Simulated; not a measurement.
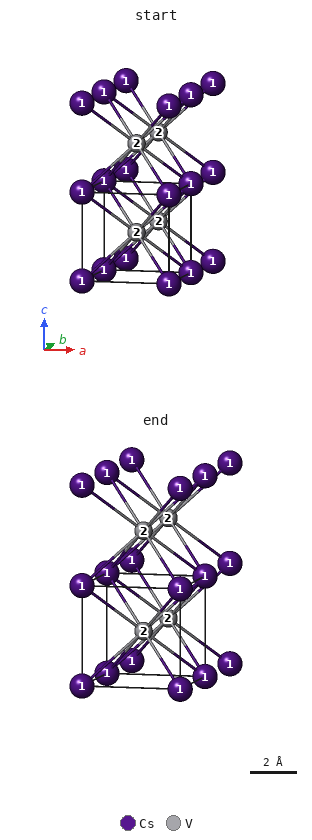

The structure of solid CsV (built on the caesium chloride_221 type) (coarse preliminary run) before (top) and after (bottom) a relaxation, at one scale.

A ball-and-stick model of the cell of the calculation, repeated 1 × 2 × 2 with one cell outlined, seen slightly off an axis.

Case: caesium chloride type (Pm-3m, No. 221).

The calculation used an electronic-structure code, DFT PBE, scalar-relativistic, plane waves, PAW. Settings: plane-wave cutoff 420 eV; k-point mesh 4 × 4 × 4; occupations gaussian; smearing width 0.1 eV; collinear spin; cell and atoms relaxed; force threshold 0.04 eV/Å; at most 70 steps.

Describe what moved and what it gained.

Answer. Over 4 accepted moves (6 points after the start) the energy falls by 204 meV per atom. All forces vanish by symmetry, so only the cell relaxes. The pressure goes from 6.26 to 0.21 GPa. The SCF was repeated twice at an unchanged geometry on a basis and grid sized afresh for the cell, which shifted the energy by 10.4 meV per atom at most. The atoms keep their places relative to the cell (all moves are under 0.005 Å). Cell: a = b = c 3.913 → 4.418 Å (+12.9 %). Volume +43.9 %. Among the contacts that change: Cs1–V2 3.389 → 3.826 Å. The space group stays Pm-3m (No. 221). Cost: 13 s on 1 thread of Arm Neoverse V2, on a shared host, peak memory 0.33 GiB.

Limits of the set-up: the k-point mesh may be coarse for a cell with partly filled bands.
